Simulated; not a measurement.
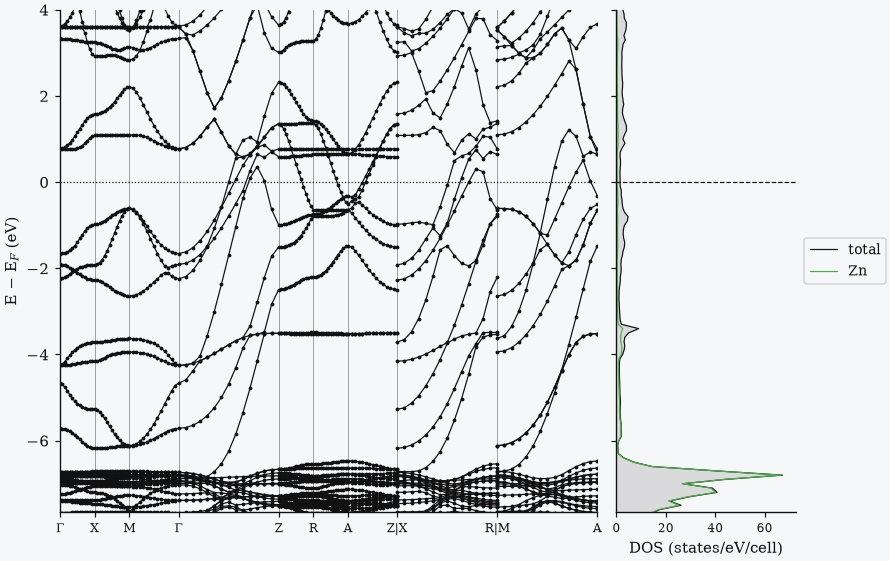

Band structure and density of states. Energies are counted from the Fermi level. The partial curves are projected on Löwdin-orthogonalised atomic shells; they sum to less than the total at higher energies, where shells without a projector contribute.

**Which Bravais lattice do the labels of the path belong to?**

A primitive tetragonal lattice: the path Γ–X–M–Γ–Z–R–A–Z|X–R|M–A runs through the special points of its Brillouin zone.

This input was run:

```
crystal:
  lattice:
    - [7.2600392353, 0.0, 0.0]
    - [0.0, 7.2600392353, 0.0]
    - [0.0, 0.0, 2.5170019983]
  atoms:
    - { symbol: Zn, position: [0.328266863, 0.0, 0.5] }
    - { symbol: Zn, position: [0.671733137, 0.0, 0.5] }
    - { symbol: Zn, position: [0.0, 0.328266863, 0.5] }
    - { symbol: Zn, position: [0.0, 0.671733137, 0.5] }
    - { symbol: W, position: [0.0, 0.0, 0.0] }
basis:
  ecutwfc: 420
kpoints:
  mp_grid: { grid: [6, 6, 14] }
  band_path:
    path:
      - [[0.0, 0.0, 0.0], [0.0, 0.5, 0.0], [0.5, 0.5, 0.0], [0.0, 0.0, 0.0], [0.0, 0.0, 0.5], [0.0, 0.5, 0.5], [0.5, 0.5, 0.5], [0.0, 0.0, 0.5]]
      - [[0.0, 0.5, 0.0], [0.0, 0.5, 0.5]]
      - [[0.5, 0.5, 0.0], [0.5, 0.5, 0.5]]
    npoints: 14
hamiltonian:
  xc: pbe
scf:
  occupations: { method: gaussian, width: 0.1 }
  n_extra_bands: 12
output:
  forces: true
  stress: true
  eigenvalues: true
  populations: true
  dos: { projected: true, de: 0.02, nscf_kmesh: { grid: [8, 8, 17] } }
  bader: true
  write_density: true
  write_potential: true
  elf: true
  volumetric_format: npy
```

Launched with:
```bash
dft run input.yaml --threads 1 --pin off --max-ram 2560MiB --backend cpu --events-out ev --progress --plain --runs-dir out
```

**Does this material conduct, going by its bands?**

A metal: 4 bands cross the Fermi level along this path.

**Where is the tallest peak in the window, and which states make it?**

The tallest peak in the window is at −6.8 eV; by projected weight it is Zn almost alone.

**On which lines of the path do bands cross the Fermi level?**

Bands cross the Fermi level on Γ–Z, Z–R, R–A, A–Z, X–R and M–A, and not on Γ–X, X–M and M–Γ.

The structure is an invented one, so it need not be a known or stable phase. Spin-orbit coupling is left out, which matters for W.

Time and hardware: the PBE single point behind this (5 atoms in its input) took 2.6 min of wall time on one thread of Arm Neoverse V1, with a peak memory of 0.73 GiB. The host was shared, and the program was a development build.
